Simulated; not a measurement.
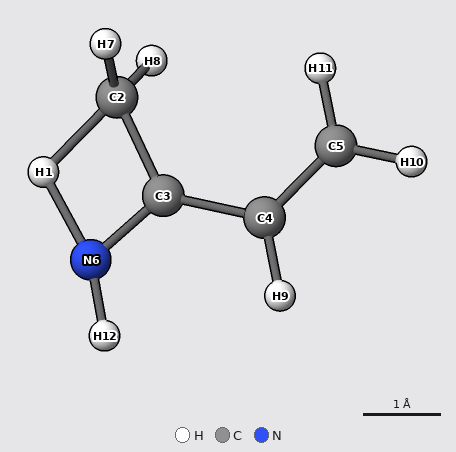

C4H7N, before the constrained relaxation. The picture is a ball-and-stick view, seen at a tilt.

The reaction that was planned forms H1–N6 and breaks H1–C2 (atoms numbered from 1 in input order).

All numbers below come from RKS PBE0-D4/def2-SVP.

The input:
```yaml
crystal:
  periodic: [false, false, false]
  atoms:
    - {symbol: H, position_ang: [-0.573200, -1.834200, -0.971800]}
    - {symbol: C, position_ang: [0.585200, -1.364500, -0.368700]}
    - {symbol: C, position_ang: [-0.415700, -0.277900, -0.284300]}
    - {symbol: C, position_ang: [-0.307500, 1.046500, 0.292200]}
    - {symbol: C, position_ang: [0.781500, 1.442300, 0.944100]}
    - {symbol: N, position_ang: [-1.441800, -0.789900, -0.863000]}
    - {symbol: H, position_ang: [1.433300, -1.146500, -1.005500]}
    - {symbol: H, position_ang: [0.898200, -1.780100, 0.580600]}
    - {symbol: H, position_ang: [-1.161100, 1.705900, 0.175000]}
    - {symbol: H, position_ang: [0.866900, 2.421900, 1.381600]}
    - {symbol: H, position_ang: [1.625200, 0.781100, 1.063200]}
    - {symbol: H, position_ang: [-2.291000, -0.204700, -0.943400]}
basis:
  gaussian: {orbitals: def2-SVP}
hamiltonian: {xc: pbe0, dispersion: d4}
relax: {f_tol: 0.08, max_steps: 120, escape_saddle: false, constraints: [{distance: [0, 5]}, {distance: [0, 1]}]}
```

**Where does the constrained relaxation end?**

The largest move after the best rigid fit is that of H11, 0.064 Å. Largest moves by element: H 0.064 Å, N 0.030 Å, C 0.027 Å. Near-neighbour distances that change, for instance: C2–H7 1.083 → 1.103 Å, C5–H10 1.076 → 1.095 Å, C3–C4 1.448 → 1.464 Å, C2–C3 1.480 → 1.492 Å. The optimiser took 4 steps.

The structure at the end:

```xyz
12

H    -0.5744   -1.8193   -0.9796
C     0.5937   -1.3901   -0.3652
C    -0.4183   -0.2962   -0.2925
C    -0.3235    1.0375    0.3042
C     0.7819    1.4495    0.9368
N    -1.4557   -0.7839   -0.8891
H     1.4743   -1.1561   -0.9860
H     0.8862   -1.8148    0.6092
H    -1.1948    1.6993    0.2218
H     0.8547    2.4475    1.3808
H     1.6568    0.7918    1.0081
H    -2.2809   -0.1654   -0.9487
```

After the run, drawn alike:

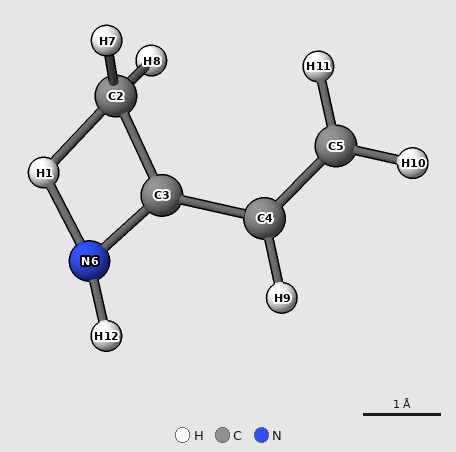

The PBE0-D4/def2-SVP run behind this (12 atoms in its input) took 6.5 s of wall time on 4 threads (processor not recorded). The program was a development build.
